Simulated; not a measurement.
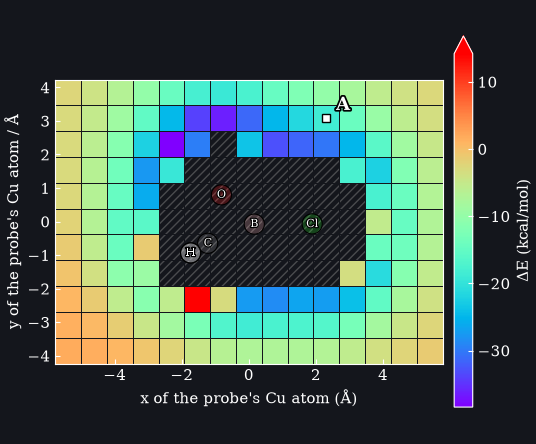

CH₂BClO (SMILES ClB1CO1) with the probe Cu+. 
- The probe is moved over the molecule's main plane.
- The first coordinate is: x of the probe's Cu atom; the second: y of the probe's Cu atom.
- Nothing is relaxed (molecule and probe rigid).
- The scan uses a 15 × 11 grid. At 38 points there is no value (left out of the scan, as a rule where atoms come close).
- Energies are in kcal/mol, from molecule and probe far apart, each relaxed in its own basis (no counterpoise correction).
- Energies and slopes of some neighbouring points disagree (a jump in structure or state, or too coarse a mesh).
- Theory: RKS BHLYP-D4/def2-SVPD.

In the figure: one coloured cell a grid point, labelled circles for the molecule's atoms, projected on the plane, one colour for all values above the top of the scale, hatched blanks where no value was computed, the point A.

Question: Is A at rest? If not, where is it pushed?

Answer: A, at x of the probe's Cu atom = 2.31 Å, y of the probe's Cu atom = 3.08 Å, is not a stationary point. The computed force is 0.66 eV/Å in the plane, pointing down in the picture (components −0.20 and −0.63 eV/Å).

Cost: the run behind this (7 atoms in its input) took 22 min on one thread of Arm Neoverse V2. The command was `dft run input.yaml --threads 1 --pin off --max-ram 2560MiB --backend cpu --events-out ev --progress --plain --runs-dir out`. The host was shared with other jobs. The program was a development build.
